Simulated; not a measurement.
## H on Mo(100): change of the work function

How does H on the hollow site change the work function of Mo(100) as the layer fills?

Program: an electronic-structure code. Level of theory: plane-wave DFT, PBE, built-in PAW. Results are calculated unless marked as measured.

**1. The structure**

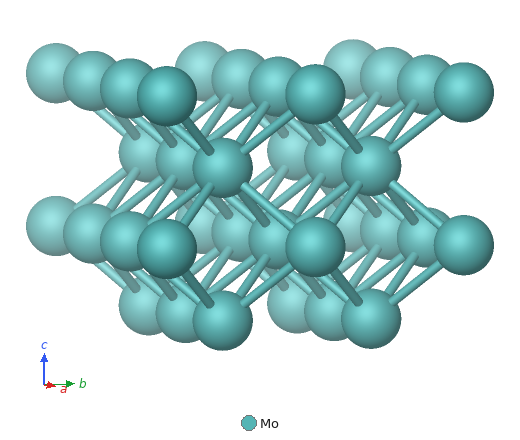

The starting structure, seen from the side, with the c axis up (molybdenum teal). 3×2×1 cells are drawn. Some periodic images of atoms are drawn too.

The cell holds 4 atoms: 4 Mo. Cell: a = 3.150 Å, b = 3.150 Å, c = 22.725 Å, α = 90.0°, β = 90.0°, γ = 90.0°. Vacuum lies along c.

**2. The clean slab**

The bare slab comes first, as the zero from which every change is counted. The two lowest layers are held at bulk places and the upper ones relax. The dipole correction removes the false field that a one-sided slab makes across the periodic vacuum, so each face gets a flat vacuum level of its own.

Contents of input.yaml:

```yaml
crystal:
  lattice:
    - [3.15, 0.0, 0.0]
    - [0.0, 3.15, 0.0]
    - [0.0, 0.0, 22.725]
  atoms:
    - { symbol: Mo, position: [0.5, 0.5, 0.396039604] }
    - { symbol: Mo, position: [0.0, 0.0, 0.4653465347] }
    - { symbol: Mo, position: [0.5, 0.5, 0.5346534653] }
    - { symbol: Mo, position: [0.0, 0.0, 0.603960396] }
kpoints:
  mp_grid: { grid: [12, 12, 1] }
hamiltonian:
  xc: pbe
scf:
  occupations: { method: fermi_dirac, width: 0.1 }
  convergence: { dr2_threshold: 1.0e-08 }
efield:
  axis: 3
  dipole_correction: true
  ramp_position: 0.97
  ramp_width: 0.06
relax:
  f_tol: 0.02
  max_steps: 60
  constraints: [{ sites: [0, 1] }]
output:
  write_potential: true
  write_density: true
  volumetric_format: npy
```

Started as:

```console
$ dft run input.yaml --threads 4 --pin off --max-ram 16384MiB --backend cpu --events-out ev --progress --plain --runs-dir out
```

Numbers of over 12 decimals in the logs are rounded to 6 here.

What it wrote:

```text
Engine: dft, aarch64-unknown-linux-gnu
Pseudopotentials: kind: paw
Pseudopotential: Mo, paw, valence charge 14, recommended cutoff 420 eV (normal), Mo.paw
Functional definition: PBE
  parameter kappa = 0.804
  parameter beta = 0.066725
  exchange = pbe_x(kappa = kappa, mu = beta*pi^2/3)
  correlation = pbe_c(beta = beta)
Crystal: 4 atoms, lattice volume = 225.489 Å³
Basis set: ecut = 420 eV, 4451 PW (Γ), exchange–correlation on 48×48×320 points (8 copies of the dense FFT grid, shifted against one another)
Bands: 34, of which v1, the nominal top of the filled ones, is band 28 counted from 1 (27 counted from 0)
Symmetry: 8 space group operations
k-points: 28 of 144
Non-local potential: Mo, projectors of the file, l = 0: 3, l = 1: 2, l = 2: 2, l = 3: 1
PAW form: soft (Blöchl's): semilocal exchange-correlation on the pseudo side does not see the compensation charge
PAW one-centre angular grid: Mo, 590 points (default); XC on 64 Gauss nodes
Initial density: superposition of atomic densities (neutral atoms: chi_scale 0, normalization atom), corrected by the library's trained network
Initial wavefunctions: pseudopotential atomic-orbital guess
Functional: x = pbe(κ = 0.804, μ = 0.219515), c = pbe(β = 0.066725)
SCF iter   1: F=—  HF=-19819.857183 eV  |F-HF|=—  |Δ(HF+E_count)|=         —  Δρ=6.46e-3  dr2=1.68e-1  ethr=1.77e-3  p=0.000 e·Å  D=5.31e-14 V/Å  ΔV_dip=-0.00 eV  dr2_dipole=4.23e-8  V_vac-E_F(+/−)=4.13/4.13 eV  ⟨swp⟩=7.9  Hψ=4534  notcnv=0
efield: sawtooth ramp at fractional position 0.9700 (set: `efield.ramp_position`, or a place that a band, a saddle search or an elastic batch's reference lends), width 0.0600; the density the first Hamiltonian is built on has a dipole p = 0.000 e·Å; the dipole correction subtracts the counter field D = 5.31e-14 V/Å, which shifts the + side's vacuum level by -0.00 eV against the − side's; the planar-averaged density in the ramp window peaks in size at 6.3e-6 e/Å³
preconditioner: auto → LDOS  [metal: Δε(μ)=0.004 eV  Ē_g=3.404 eV  σ=0.100 eV  W_gap=0.01  n_scr=42 (ndim 8)  ℏωp=12.1 eV  f_vac=0.620  D(μ)=5.04/eV (n_scr^D=18)  β→1.0]
SCF iter   2: F=—  HF=-19819.835507 eV  |F-HF|=—  |Δ(HF+E_count)|=   2.17e-2  Δρ=3.81e-3  dr2=6.65e-2  ethr=2.99e-4  p=-0.000 e·Å  D=-4.00e-6 V/Å  ΔV_dip=0.00 eV  dr2_dipole=5.03e-8  V_vac-E_F(+/−)=3.88/3.88 eV  ⟨swp⟩=2.1  Hψ=1706  notcnv=0
SCF iter   3: F=—  HF=-19819.832402 eV  |F-HF|=—  |Δ(HF+E_count)|=   3.10e-3  Δρ=9.68e-4  dr2=4.70e-3  ethr=1.19e-4  p=0.000 e·Å  D=4.44e-7 V/Å  ΔV_dip=-0.00 eV  dr2_dipole=8.26e-9  V_vac-E_F(+/−)=3.92/3.92 eV  ⟨swp⟩=2.0  Hψ=1362  notcnv=0
SCF iter   4: F=—  HF=-19819.832390 eV  |F-HF|=—  |Δ(HF+E_count)|=   1.28e-5  Δρ=2.83e-4  dr2=4.47e-4  ethr=8.39e-6  p=0.000 e·Å  D=1.14e-6 V/Å  ΔV_dip=-0.00 eV  dr2_dipole=1.89e-12  V_vac-E_F(+/−)=3.88/3.88 eV  ⟨swp⟩=2.2  Hψ=1282  notcnv=0
SCF iter   5: F=—  HF=-19819.832356 eV  |F-HF|=—  |Δ(HF+E_count)|=   3.39e-5  Δρ=7.75e-5  dr2=1.80e-5  ethr=7.98e-7  p=0.000 e·Å  D=1.07e-6 V/Å  ΔV_dip=-0.00 eV  dr2_dipole=2.30e-11  V_vac-E_F(+/−)=3.87/3.87 eV  ⟨swp⟩=2.6  Hψ=1580  notcnv=0
SCF iter   6: F=—  HF=-19819.832363 eV  |F-HF|=—  |Δ(HF+E_count)|=   7.48e-6  Δρ=2.58e-5  dr2=3.87e-6  ethr=3.22e-8  p=0.000 e·Å  D=6.49e-7 V/Å  ΔV_dip=-0.00 eV  dr2_dipole=3.10e-11  V_vac-E_F(+/−)=3.87/3.87 eV  ⟨swp⟩=2.8  Hψ=1817  notcnv=0
SCF iter   7: F=—  HF=-19819.832426 eV  |F-HF|=—  |Δ(HF+E_count)|=   6.27e-5  Δρ=7.78e-6  dr2=1.65e-7  ethr=6.91e-9  p=0.000 e·Å  D=3.86e-7 V/Å  ΔV_dip=-0.00 eV  dr2_dipole=2.72e-12  V_vac-E_F(+/−)=3.87/3.87 eV  ⟨swp⟩=2.1  Hψ=1328  notcnv=0
SCF iter   8: F=—  HF=-19819.832426 eV  |F-HF|=—  |Δ(HF+E_count)|=   2.54e-7  Δρ=2.79e-6  dr2=1.63e-8  ethr=2.94e-10  p=0.000 e·Å  D=2.09e-7 V/Å  ΔV_dip=-0.00 eV  dr2_dipole=4.63e-13  V_vac-E_F(+/−)=3.87/3.87 eV  ⟨swp⟩=2.8  Hψ=1941  notcnv=0
SCF iter   9: F=-19819.832426 eV  HF=-19819.832426 eV  |F-HF|=1.78e-9  |Δ(HF+E_count)|=   7.14e-8  Δρ=7.77e-7  dr2=2.00e-9  ethr=1.79e-11  p=0.000 e·Å  D=7.87e-8 V/Å  ΔV_dip=-0.00 eV  dr2_dipole=1.30e-14  V_vac-E_F(+/−)=3.87/3.87 eV  ⟨swp⟩=10.3  Hψ=6762  notcnv=0
SCF 1 converged in 9 iterations: F = -19819.832426 eV  dr2 = 2.00e-9
  greatest PAW one-centre occupation: 0.998 electrons in one spin orbital (limit 2), on the Mo atom at site 3 (counted from 0), in its partial waves of l = 0
relax step   1: F+E_penalty+E_count = -19819.83242618 eV  Δ(F+E_penalty+E_count) = +0.000e0 eV  max|allowed force component| = 1.563e0 eV/Å  Δτ_max = 0.0000 Å  (9 SCF iters, accepted)
Initial density: handed on by an earlier stage of this run
Initial wavefunctions: those handed on with the density
iter 1 solved again at ethr=1.37e-3 eV; its pass at ethr=3.10e-3 eV (dr2=7.67e-1 eV) is discarded
SCF iter   1: F=—  HF=-19819.972387 eV  |F-HF|=—  |Δ(HF+E_count)|=         —  Δρ=1.17e-2  dr2=8.97e-1  ethr=1.37e-3  p=0.000 e·Å  D=2.00e-6 V/Å  ΔV_dip=-0.00 eV  dr2_dipole=1.48e-1  V_vac-E_F(+/−)=3.95/3.95 eV  ⟨swp⟩=1.7  Hψ=3994  notcnv=0
efield: sawtooth ramp at fractional position 0.9700 (set: `efield.ramp_position`, or a place that a band, a saddle search or an elastic batch's reference lends), width 0.0600; the density the first Hamiltonian is built on has a dipole p = 0.000 e·Å; the dipole correction subtracts the counter field D = 2.00e-6 V/Å, which shifts the + side's vacuum level by -0.00 eV against the − side's; the planar-averaged density in the ramp window peaks in size at 3.6e-6 e/Å³
preconditioner: auto → LDOS  [metal: Δε(μ)=0.032 eV  Ē_g=3.589 eV  σ=0.100 eV  W_gap=0.08  n_scr=42 (ndim 8)  ℏωp=12.1 eV  f_vac=0.627  D(μ)=4.75/eV (n_scr^D=14)  β→1.0]
SCF iter   2: F=—  HF=-19819.959709 eV  |F-HF|=—  |Δ(HF+E_count)|=   1.27e-2  Δρ=6.99e-3  dr2=2.69e-1  ethr=1.37e-3  p=0.002 e·Å  D=1.33e-3 V/Å  ΔV_dip=-0.03 eV  dr2_dipole=5.55e-5  V_vac-E_F(+/−)=3.83/3.86 eV  ⟨swp⟩=2.6  Hψ=1633  notcnv=0
SCF iter   3: F=—  HF=-19819.938875 eV  |F-HF|=—  |Δ(HF+E_count)|=   2.08e-2  Δρ=3.48e-3  dr2=6.96e-2  ethr=4.81e-4  p=-0.001 e·Å  D=-5.15e-4 V/Å  ΔV_dip=0.01 eV  dr2_dipole=7.95e-4  V_vac-E_F(+/−)=3.89/3.88 eV  ⟨swp⟩=2.3  Hψ=1716  notcnv=0
SCF iter   4: F=—  HF=-19819.932358 eV  |F-HF|=—  |Δ(HF+E_count)|=   6.52e-3  Δρ=5.12e-4  dr2=1.23e-3  ethr=1.24e-4  p=-0.001 e·Å  D=-4.45e-4 V/Å  ΔV_dip=0.01 eV  dr2_dipole=5.08e-6  V_vac-E_F(+/−)=3.88/3.87 eV  ⟨swp⟩=2.0  Hψ=1281  notcnv=0
SCF iter   5: F=—  HF=-19819.932189 eV  |F-HF|=—  |Δ(HF+E_count)|=   1.69e-4  Δρ=2.46e-4  dr2=3.81e-4  ethr=2.19e-6  p=-0.000 e·Å  D=-3.42e-4 V/Å  ΔV_dip=0.01 eV  dr2_dipole=1.77e-5  V_vac-E_F(+/−)=3.88/3.87 eV  ⟨swp⟩=2.1  Hψ=1355  notcnv=0
[...]
SCF iter   4: F=—  HF=-19819.995783 eV  |F-HF|=—  |Δ(HF+E_count)|=   8.35e-4  Δρ=1.70e-4  dr2=7.94e-5  ethr=1.71e-5  p=0.002 e·Å  D=1.50e-3 V/Å  ΔV_dip=-0.03 eV  dr2_dipole=3.57e-8  V_vac-E_F(+/−)=3.83/3.87 eV  ⟨swp⟩=2.1  Hψ=1234  notcnv=0
SCF iter   5: F=—  HF=-19819.995790 eV  |F-HF|=—  |Δ(HF+E_count)|=   7.81e-6  Δρ=6.33e-5  dr2=2.25e-5  ethr=1.42e-7  p=0.002 e·Å  D=1.35e-3 V/Å  ΔV_dip=-0.03 eV  dr2_dipole=2.56e-6  V_vac-E_F(+/−)=3.83/3.86 eV  ⟨swp⟩=2.6  Hψ=1573  notcnv=0
SCF iter   6: F=—  HF=-19819.995792 eV  |F-HF|=—  |Δ(HF+E_count)|=   1.58e-6  Δρ=2.10e-5  dr2=1.94e-6  ethr=4.01e-8  p=0.002 e·Å  D=1.32e-3 V/Å  ΔV_dip=-0.03 eV  dr2_dipole=1.27e-7  V_vac-E_F(+/−)=3.83/3.86 eV  ⟨swp⟩=2.1  Hψ=1228  notcnv=0
SCF iter   7: F=—  HF=-19819.995852 eV  |F-HF|=—  |Δ(HF+E_count)|=   6.03e-5  Δρ=5.32e-6  dr2=1.22e-7  ethr=3.46e-9  p=0.002 e·Å  D=1.32e-3 V/Å  ΔV_dip=-0.03 eV  dr2_dipole=4.36e-9  V_vac-E_F(+/−)=3.83/3.86 eV  ⟨swp⟩=2.4  Hψ=1589  notcnv=0
SCF iter   8: F=—  HF=-19819.995852 eV  |F-HF|=—  |Δ(HF+E_count)|=   1.00e-7  Δρ=1.60e-6  dr2=1.75e-8  ethr=2.18e-10  p=0.002 e·Å  D=1.31e-3 V/Å  ΔV_dip=-0.03 eV  dr2_dipole=3.63e-9  V_vac-E_F(+/−)=3.83/3.86 eV  ⟨swp⟩=2.8  Hψ=1764  notcnv=0
SCF iter   9: F=-19819.995852 eV  HF=-19819.995852 eV  |F-HF|=9.71e-10  |Δ(HF+E_count)|=   8.04e-9  Δρ=5.20e-7  dr2=1.68e-9  ethr=1.79e-11  p=0.002 e·Å  D=1.32e-3 V/Å  ΔV_dip=-0.03 eV  dr2_dipole=8.97e-13  V_vac-E_F(+/−)=3.83/3.86 eV  ⟨swp⟩=9.5  Hψ=6427  notcnv=0
SCF 3 converged in 9 iterations: F = -19819.995852 eV  dr2 = 1.68e-9
relax step   3: F+E_penalty+E_count = -19819.99585247 eV  Δ(F+E_penalty+E_count) = -6.360e-2 eV  max|allowed force component| = 3.074e-2 eV/Å  Δτ_max = 0.0603 Å  (9 SCF iters, accepted)
SCF iter   1: F=—  HF=-19819.996165 eV  |F-HF|=—  |Δ(HF+E_count)|=         —  Δρ=8.57e-4  dr2=8.98e-3  ethr=9.06e-5  p=0.002 e·Å  D=1.32e-3 V/Å  ΔV_dip=-0.03 eV  dr2_dipole=1.81e-3  V_vac-E_F(+/−)=3.83/3.86 eV  ⟨swp⟩=1.9  Hψ=1536  notcnv=0
efield: sawtooth ramp at fractional position 0.9700 (set: `efield.ramp_position`, or a place that a band, a saddle search or an elastic batch's reference lends), width 0.0600; the density the first Hamiltonian is built on has a dipole p = 0.002 e·Å; the dipole correction subtracts the counter field D = 1.32e-3 V/Å, which shifts the + side's vacuum level by -0.03 eV against the − side's; the planar-averaged density in the ramp window peaks in size at 1.1e-6 e/Å³
preconditioner: auto → LDOS  [metal: Δε(μ)=0.033 eV  Ē_g=3.506 eV  σ=0.100 eV  W_gap=0.08  n_scr=42 (ndim 8)  ℏωp=12.1 eV  f_vac=0.625  D(μ)=4.83/eV (n_scr^D=14)  β→1.0]
SCF iter   2: F=—  HF=-19819.996021 eV  |F-HF|=—  |Δ(HF+E_count)|=   1.44e-4  Δρ=5.39e-4  dr2=2.47e-3  ethr=1.60e-5  p=0.001 e·Å  D=1.04e-3 V/Å  ΔV_dip=-0.02 eV  dr2_dipole=2.34e-5  V_vac-E_F(+/−)=3.84/3.86 eV  ⟨swp⟩=1.2  Hψ=1182  notcnv=0
SCF iter   3: F=—  HF=-19819.995899 eV  |F-HF|=—  |Δ(HF+E_count)|=   1.22e-4  Δρ=2.39e-4  dr2=4.91e-4  ethr=4.40e-6  p=0.002 e·Å  D=1.20e-3 V/Å  ΔV_dip=-0.03 eV  dr2_dipole=2.95e-5  V_vac-E_F(+/−)=3.83/3.86 eV  ⟨swp⟩=2.0  Hψ=1265  notcnv=0
SCF iter   4: F=—  HF=-19819.995857 eV  |F-HF|=—  |Δ(HF+E_count)|=   4.24e-5  Δρ=3.09e-5  dr2=3.13e-6  ethr=8.78e-7  p=0.002 e·Å  D=1.22e-3 V/Å  ΔV_dip=-0.03 eV  dr2_dipole=6.45e-9  V_vac-E_F(+/−)=3.83/3.86 eV  ⟨swp⟩=2.3  Hψ=1244  notcnv=0
SCF iter   5: F=—  HF=-19819.995925 eV  |F-HF|=—  |Δ(HF+E_count)|=   6.88e-5  Δρ=1.41e-5  dr2=1.17e-6  ethr=5.58e-9  p=0.002 e·Å  D=1.24e-3 V/Å  ΔV_dip=-0.03 eV  dr2_dipole=4.04e-8  V_vac-E_F(+/−)=3.83/3.86 eV  ⟨swp⟩=3.4  Hψ=1792  notcnv=0
SCF iter   6: F=—  HF=-19819.995926 eV  |F-HF|=—  |Δ(HF+E_count)|=   2.80e-7  Δρ=5.13e-6  dr2=1.86e-7  ethr=2.09e-9  p=0.002 e·Å  D=1.28e-3 V/Å  ΔV_dip=-0.03 eV  dr2_dipole=5.71e-10  V_vac-E_F(+/−)=3.83/3.86 eV  ⟨swp⟩=2.1  Hψ=1172  notcnv=0
SCF iter   7: F=—  HF=-19819.995926 eV  |F-HF|=—  |Δ(HF+E_count)|=   5.30e-8  Δρ=1.57e-6  dr2=1.27e-8  ethr=3.32e-10  p=0.002 e·Å  D=1.30e-3 V/Å  ΔV_dip=-0.03 eV  dr2_dipole=2.23e-9  V_vac-E_F(+/−)=3.83/3.86 eV  ⟨swp⟩=2.1  Hψ=1377  notcnv=0
SCF iter   8: F=-19819.995926 eV  HF=-19819.995926 eV  |F-HF|=1.34e-9  |Δ(HF+E_count)|=   1.53e-8  Δρ=7.40e-7  dr2=3.55e-9  ethr=1.79e-11  p=0.002 e·Å  D=1.31e-3 V/Å  ΔV_dip=-0.03 eV  dr2_dipole=4.23e-10  V_vac-E_F(+/−)=3.83/3.86 eV  ⟨swp⟩=9.5  Hψ=6468  notcnv=0
SCF 4 converged in 8 iterations: F = -19819.995926 eV  dr2 = 3.55e-9
relax step   4: F+E_penalty+E_count = -19819.99592565 eV  Δ(F+E_penalty+E_count) = -7.318e-5 eV  max|allowed force component| = 1.546e-2 eV/Å  Δτ_max = 0.0082 Å  (8 SCF iters, accepted)
NSCF: frozen V_eff on 28 k-points
the band table was solved once a step of the walk had ended and its energy, with any forces and stress, was formed, with the checks that follow a solve (4367 applications of the Hamiltonian). They found nothing against the state; the energy, forces and stress were not computed again (output.eigenvalues in the input reference)
WARN: The output density's exchange-correlation potential varies sharply where the density is thin. Do not read a vacuum level from v_tot or v_xc, or from such a field of the output density. On a cell that repeats whose density bears no net charge and no dipole along the vacuum's axis use v_es (v_loc + v_h of the components); under efield.dipole_correction with no amplitude use v_es + v_field, which holds any externa [...]
SCF converged after 8 iterations
Free energy (F): -19819.995926 eV
Harris-Foulkes:  -19819.995926 eV  (|F-HF|=1.34e-9)
Internal energy: -19819.831584 eV  (E = F + TS)
E sigma→0 (E₀):  -19819.913755 eV
Entropy (-TS):   -0.164342 eV (-41.086 meV/atom)
Fermi energy:    3.091665 eV
Dipole field:    D = 0.001336 V/Å  (p = 0.001665 e·Å, saw-weighted, corrected)
Work function:   Φ+ = 3.8304 eV   Φ− = 3.8607 eV
Levels:          The Fermi level and band energies are counted from a zero that moves with the ramp; work functions are not
--- Per-component energies (eV) ---
  E_band       = -1200.370314
  E_kinetic    = 1757.431237
  E_local      = -61048.384503  (includes V_loc(G=0)·N_el)
  E_nonlocal   = 576.034451
  E_hartree    = 29500.156884
  E_xc         = -728.348904
  E_vxc        = -908.366798  (∫ρ·V_xc dr)
  E_paw        = -12806.173053  (= ΣΔE_a)
  E_vpaw       = -577.392229  (= ΣTr[D̂ρ^β])
  E_aug_tail   = 0.000173  (compensation charges beyond the density's cutoff)
  E_efield     = 0.000001  (sawtooth field / dipole correction)
  E_vefield    = 0.001109  (∫n·V_field dr)
  E_ewald      = 22929.452132
  E_smearing   = -0.164342  (= −TS)
  E_closure    = -0.000000  (closes the sum)
  Σ components = -19819.995926   (vs F -19819.995926, Δ=0.00e0)
--- Forces (eV/Å), atoms counted from 1 ---
  atom   1  Mo     0.00000000     0.00000000     1.65152032
  atom   2  Mo    -0.00000000    -0.00000000    -1.62582730
  atom   3  Mo    -0.00000000     0.00000000    -0.01546452
  atom   4  Mo    -0.00000000    -0.00000000    -0.01025982
  max |Σ_I F_I| component: 3.13e-5 eV/Å
--- Band table (eV; the first three rows and the last of 28) ---
  k-point 0: bands = [... 24 lower, 2.2590, 2.3854, 2.7744, 2.7744, 2.9609, 3.1738, 3.5683, 4.0581, ... 2 higher]
  k-point 1: bands = [... 24 lower, 2.1366, 2.5640, 2.6745, 2.8675, 3.0661, 3.2840, 3.3118, 4.2016, ... 2 higher]
  k-point 2: bands = [... 24 lower, 1.7856, 2.4339, 2.6427, 2.8755, 3.0846, 3.3152, 3.7837, 4.2707, ... 2 higher]
  k-point 27: bands = [... 24 lower, 2.0985, 2.0985, 4.6522, 4.7294, 4.7294, 4.7682, 5.2975, 5.5297, ... 2 higher]
--- Relaxed structure (4 steps of the walk, 4 accepted, 0 SCFs on fresh bases) ---
  F+E_penalty+E_count = -19819.99592565 eV   max|allowed force component| = 1.546e-2 eV/Å
  atoms:
    - { symbol: Mo, position: [0.500000, 0.500000, 0.396039604] }
    - { symbol: Mo, position: [0.0, 0.0, 0.4653465347] }
    - { symbol: Mo, position: [0.500000, 0.500000, 0.537601] }
    - { symbol: Mo, position: [-7.781659398498363e-18, 0, 0.598409] }
```

Run time: 20 s. Hardware: 4 threads of Arm Neoverse V1, shared host; peak memory 0.57 GiB; 76 s of CPU time.

Step by step:

```
step  energy less that of the first step (eV)  largest force component (eV/Å)
   1                                   0.0000                          1.5631
   2                                  -0.0998                          1.2124
   3                                  -0.1634                          0.0307
   4                                  -0.1635                          0.0155
```

Forces are held to the 8 operations that the run works with; a distortion that breaks them can't arise in this run.

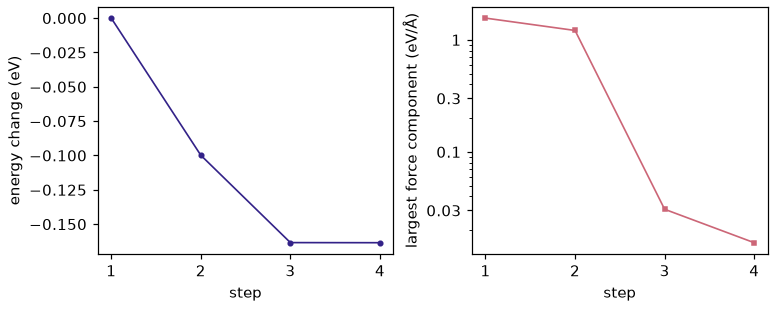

Energy and largest force along the relaxation.

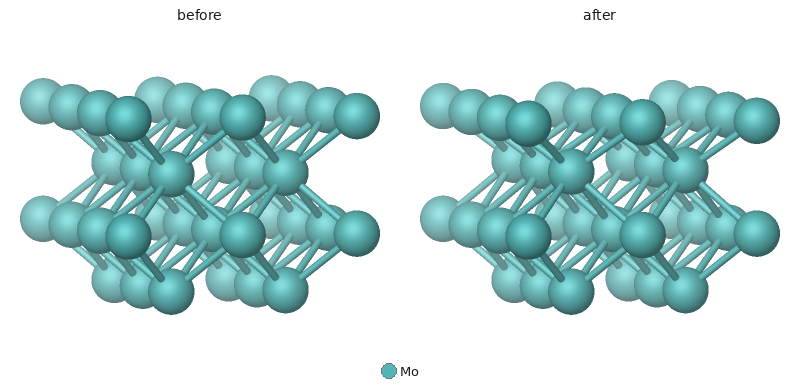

The structure before and after the relaxation, drawn at the same scale.

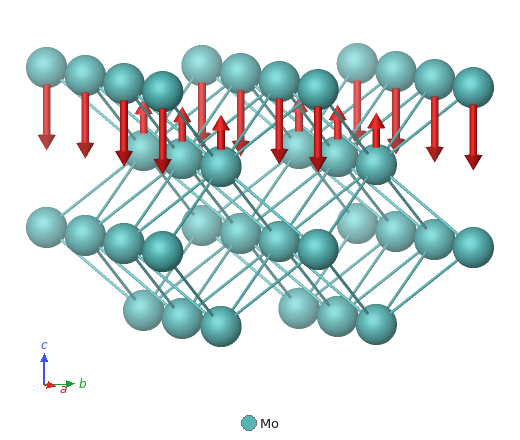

Displacements in the relaxation, exaggerated; the longest in the cell stands for 0.13 Å. 3×2×1 cells are drawn. Some periodic images of atoms are drawn too.

The atoms that moved most (Å):

```
atom     dx     dy      dz  length
 Mo4  0.000  0.000  -0.126   0.126
 Mo3  0.000  0.000   0.067   0.067
```

The relaxed structure:

```xyz
4
Lattice="3.1500 0.0000 0.0000 0.0000 3.1500 0.0000 0.0000 0.0000 22.7250" Properties=species:S:1:pos:R:3
Mo    1.5750    1.5750    9.0000
Mo    0.0000    0.0000   10.5750
Mo    1.5750    1.5750   12.2170
Mo    0.0000    0.0000   13.5988
```

Numbers from this step:

* energy at zero smearing: -19819.9138 eV
* work function, upper face: 3.830 eV
* work function, lower face: 3.861 eV
* dipole along the normal: 0.001665 e·Å
* step between the vacuum levels: -0.03036 eV

Running mean over 1.575 Å of the planar mean; the ramp of the sawtooth is left out. Table of electron's electrostatic potential energy less the Fermi level by z:

```
z (Å)  electron's electrostatic potential energy less the Fermi level (eV)
    3                                                                 3.86
    4                                                                 3.86
    5                                                                 3.85
    6                                                                 3.78
    7                                                                 3.14
    8                                                                -2.54
    9                                                                -11.4
   10                                                                -12.3
   11                                                                -12.1
   12                                                                -12.7
   13                                                                -14.4
   14                                                                -9.24
   15                                                                 1.07
   16                                                                 3.54
   17                                                                 3.80
   18                                                                 3.83
   19                                                                 3.83
```

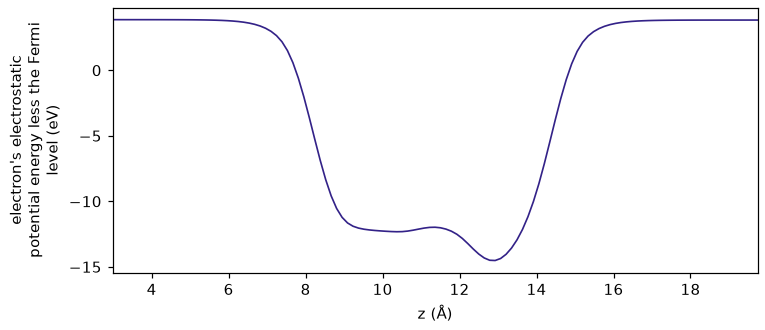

Electron's electrostatic potential energy less the Fermi level against z.

The relaxation took 4 steps and lowered the energy by 0.16 eV; the largest force on the free atoms ends at 0.015 eV/Å.

The work function of the upper face is 3.83 eV.

(Part 1 of 4 ends here.)

[Logs are printed without paths, hosts, clocks, repeated set-up lines and the standing remarks that a program may print on its own settings, such as how far it seeks lower states.]

[Hosts, paths, dates, database ids (printed as entryN), source tags and the programs' standing remarks are cut or masked in the printed files.]

[Maps of the electrostatic potential energy from the program leave out the sawtooth potential of an applied field or a dipole correction, so their vacuum need not be flat; planar profiles and work functions include it.]
